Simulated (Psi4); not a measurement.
**CH5Sb (SMILES [CH3][SbH2]): HF/def2-SVPD (core potential)**

What is the vertical ionisation energy of CH5Sb at HF/def2-SVPD (core potential)? 

The calculation is run with Psi4 1.11.

2 further runs of the same task are left out: 2 set aside as unsound or not needed.

## 1. Starting point

CH5Sb has 7 atoms, charge 0, and is taken as a singlet. As SMILES, `[CH3][SbH2]`. Geometry: relaxed at PBE0-D4/def2-TZVP.

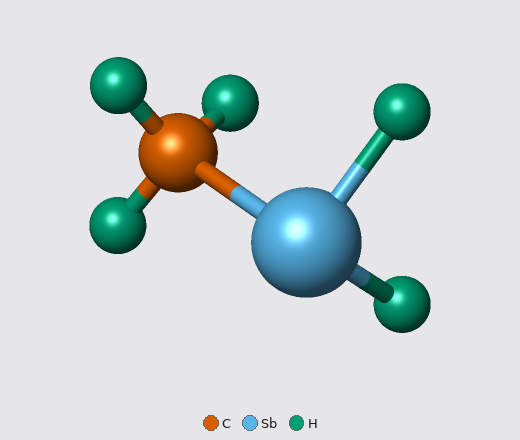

Viewed from a chosen angle; carbon orange, antimony blue, hydrogen teal.

## 2. Energy and forces at HF/def2-SVPD (core potential)

job.inp reads:

```
memory 1.6 GB

molecule {
  0 1
  C     -0.610500    -0.478700    -0.404800
  Sb     0.668300     0.179800     1.208900
  H     -0.439300    -1.541500    -0.574800
  H     -1.649200    -0.331800    -0.109300
  H     -0.405800     0.077200    -1.317100
  H      0.411600     1.843100     0.900200
  H      2.086100     0.183800     0.251100
  symmetry c1
  no_reorient
  no_com
}

set globals {
  basis         def2-SVPD
  reference     rhf
  puream        true
  e_convergence 1e-09
  d_convergence 1e-08
  scf_type      pk
}

E, wfn = gradient("scf", return_wfn=True)
oeprop(wfn, "WIBERG_LOWDIN_INDICES", "MULLIKEN_CHARGES", "QUADRUPOLE", title="SCF")
print_variables()
```

Run with:

```sh
$ psi4 -i job.inp -o job.out -n 1
```

job.out, cut to the lines that bear on the results:

```text
[...]
    !!!  WARNING: ECP capability is in beta. Please check occupations closely.  !!!
[...]
  Running in c1 symmetry.
[...]
  Nuclear repulsion =   74.458624455625881
[...]
  Multiplicity = 1
[...]
  Nalpha       = 17
  Nbeta        = 17
[...]
    Number of basis functions: 92
[...]
   @RHF iter   1:  -279.83025966053441   -1.80812e+00   5.39257e-03 ADIIS/DIIS
[...]
   @RHF iter  11:  -279.97856228182917   -1.08002e-11   4.21155e-09 DIIS
[...]
    Orbital Energies [Eh]
    ---------------------
    Doubly Occupied:
       1A    -11.236324     2A     -6.514307     3A     -4.584888
       4A     -4.584640     5A     -4.578852     6A     -1.616885
       7A     -1.616247     8A     -1.609835     9A     -1.609790
      10A     -1.605753    11A     -0.936844    12A     -0.715295
      13A     -0.568563    14A     -0.568430    15A     -0.447792
      16A     -0.429109    17A     -0.338956
[...]
  @RHF Final Energy:  -279.97856228182917
   => Energetics <=
    Nuclear Repulsion Energy =             74.4586244556258805
    One-Electron Energy =                -621.7493543662158118
    Two-Electron Energy =                 267.3121676287607329
    Total Energy =                       -279.9785622818291699
[...]
  -Total Gradient:
     Atom            X                  Y                   Z
    ------   -----------------  -----------------  -----------------
       1        0.002043741788     0.002059825043    -0.000008477505
       2       -0.004744846262    -0.005697382111     0.002243481881
       3        0.001061211805    -0.000201105600     0.001139416333
       4        0.000284953475     0.000577708545     0.001424448099
       5        0.000593119736     0.000535827820     0.000127235928
       6        0.000293550187     0.001449337873    -0.002430202532
       7        0.000468269271     0.001275788431    -0.002495902204
[...]
 Multipole Moments:
 ------------------------------------------------------------------------------------
     Multipole            Electronic (a.u.)      Nuclear  (a.u.)        Total (a.u.)
 ------------------------------------------------------------------------------------
 L = 1.  Multiply by 2.5417464519 to convert [e a0] to [Debye]
 Dipole X            :        -22.3422984           22.1311496           -0.2111488
 Dipole Y            :         -2.9685278            2.8232508           -0.1452770
 Dipole Z            :        -46.5210731           46.3474230           -0.1736502
 Magnitude           :                                                    0.3095862
 L = 2.  Multiply by 1.3450342976 to convert [e a0^2] to [Debye ang]
 Quadrupole XX       :        -98.0009806           71.8047593          -26.1962213
 Quadrupole XY       :        -24.6819260           24.4698961           -0.2120299
[...]
  Mulliken Charges: (a.u.)
   Center  Symbol    Alpha    Beta     Spin     Total
       1     C     3.20684  3.20684  0.00000 -0.41367
       2    SB    11.26023 11.26023  0.00000  0.47954
       3     H     0.46858  0.46858  0.00000  0.06283
       4     H     0.46846  0.46846  0.00000  0.06307
       5     H     0.48011  0.48011  0.00000  0.03978
       6     H     0.55786  0.55786  0.00000 -0.11571
       7     H     0.55792  0.55792  0.00000 -0.11585
   Total alpha = 17.00000, Total beta = 17.00000, Total charge = -0.00000
  Wiberg Bond Indices using Orthogonal Lowdin Orbitals:
[...]
```

Wall time 11 s (1 thread of Intel Xeon Platinum 8259CL at 2.50GHz (Skylake/Cascade Lake), shared host); peak memory 0.32 GiB.

## 3. The doublet cation at the same level

ch5sb.xyz reads:

```xyz
7
CH5Sb
C     -0.610500    -0.478700    -0.404800
Sb     0.668300     0.179800     1.208900
H     -0.439300    -1.541500    -0.574800
H     -1.649200    -0.331800    -0.109300
H     -0.405800     0.077200    -1.317100
H      0.411600     1.843100     0.900200
H      2.086100     0.183800     0.251100
```

run_ase.py reads:

```python
import numpy as np
from ase.calculators.psi4 import Psi4
from ase.io import read

mol = read('ch5sb.xyz')
calc = Psi4(atoms=mol, method='hf', basis='def2-SVPD', memory='1600MB', num_threads=1, charge=1, multiplicity=2, label='calc', reference='uhf')
calc.psi4.set_options({'puream': True, 'e_convergence': 1e-09, 'd_convergence': 1e-08, 'scf_type': 'pk', 'maxiter': 200})
mol.calc = calc

forces = mol.get_forces()
print(f'energy: {mol.get_potential_energy():.6f} eV')
print('forces / eV A^-1')
print(np.round(forces, 5))
```

Run with:

```sh
$ python run_ase.py
```

calc.dat, cut to the lines that bear on the results:

```text
[...]
    !!!  WARNING: ECP capability is in beta. Please check occupations closely.  !!!
[...]
  Running in c1 symmetry.
[...]
  Nuclear repulsion =   74.458624455625852
[...]
  Multiplicity = 2
[...]
  Nalpha       = 17
  Nbeta        = 16
[...]
    Number of basis functions: 92
[...]
   @UHF iter   1:  -279.57865303535618   -1.53283e+00   4.17441e-03 ADIIS/DIIS
[...]
   @UHF iter  17:  -279.67199093906976   -5.05906e-12   6.85549e-09 DIIS
[...]
   @S^2 Observed:                7.614141621E-01
[...]
  @UHF Final Energy:  -279.67199093906976
   => Energetics <=
    Nuclear Repulsion Energy =             74.4586244556258521
    One-Electron Energy =                -612.9698994963125642
    Two-Electron Energy =                 258.8392841016170109
    Total Energy =                       -279.6719909390697580
  UHF NO Occupations:
  HONO-2 :   15  A 1.9991192
  HONO-1 :   16  A 1.9957039
[...]
 Multipole Moments:
 ------------------------------------------------------------------------------------
     Multipole            Electronic (a.u.)      Nuclear  (a.u.)        Total (a.u.)
 ------------------------------------------------------------------------------------
 L = 1.  Multiply by 2.5417464519 to convert [e a0] to [Debye]
 Dipole X            :         11.8103984          -12.0929757           -0.2825773
 Dipole Y            :          4.5268838           -4.7347829           -0.2078991
 Dipole Z            :         18.8720704          -19.0693531           -0.1972826
 Magnitude           :                                                    0.4024828
[...]
  -Total Gradient:
     Atom            X                  Y                   Z
    ------   -----------------  -----------------  -----------------
       1        0.024474044213     0.027936068232    -0.008557125627
       2       -0.009390166320    -0.030428992367     0.053517469198
       3        0.000402713841    -0.001499378462     0.000098627722
       4       -0.001362703671     0.000234851330     0.000687575975
       5       -0.011276360846    -0.009124328373    -0.005553202848
       6        0.000368419101     0.004664879991    -0.020791951307
       7       -0.003215946319     0.008216899649    -0.019401393112
[...]
```

On the terminal:

```text
energy: -7610.262506 eV
forces / eV A^-1
[[-1.25851 -1.43653  0.44003]
 [ 0.48286  1.56472 -2.75198]
 [-0.02071  0.0771  -0.00507]
 [ 0.07007 -0.01208 -0.03536]
 [ 0.57985  0.46919  0.28556]
 [-0.01894 -0.23988  1.06917]
 [ 0.16537 -0.42253  0.99766]]
```

Wall time 13 s (1 thread of Intel Xeon Platinum 8259CL at 2.50GHz (Skylake/Cascade Lake), shared host); peak memory 0.34 GiB.

## 4. What came out

At HF/def2-SVPD (core potential):

| quantity | value |
| --- | --- |
| singlet CH5Sb: total energy | -279.97856 Eh |
| singlet CH5Sb: dipole moment | 0.79 D |
| singlet CH5Sb: HOMO energy | -9.22 eV |
| singlet CH5Sb: LUMO energy | 2.14 eV |
| singlet CH5Sb: HOMO–LUMO gap | 11.36 eV |
| singlet CH5Sb: largest force on an atom | 0.398 eV/Å |
| doublet cation: total energy | -279.67199 Eh |
| doublet cation: HOMO energy (highest over α and β) | -17.32 eV |
| doublet cation: LUMO energy (lowest over α and β) | -7.52 eV |
| doublet cation: ⟨S²⟩ | 0.761 |
| doublet cation: largest force on an atom | 3.202 eV/Å |
| vertical ionisation energy (to the doublet cation) | 8.342 eV |

**Reading.** The vertical ionisation energy comes to 8.34 eV (192 kcal/mol). The largest force (singlet CH5Sb) is 0.40 eV/Å: the shape isn't a stationary point for this species at this level. The negative HOMO energy of the first species, 9.22 eV, lies 0.88 eV above that difference.
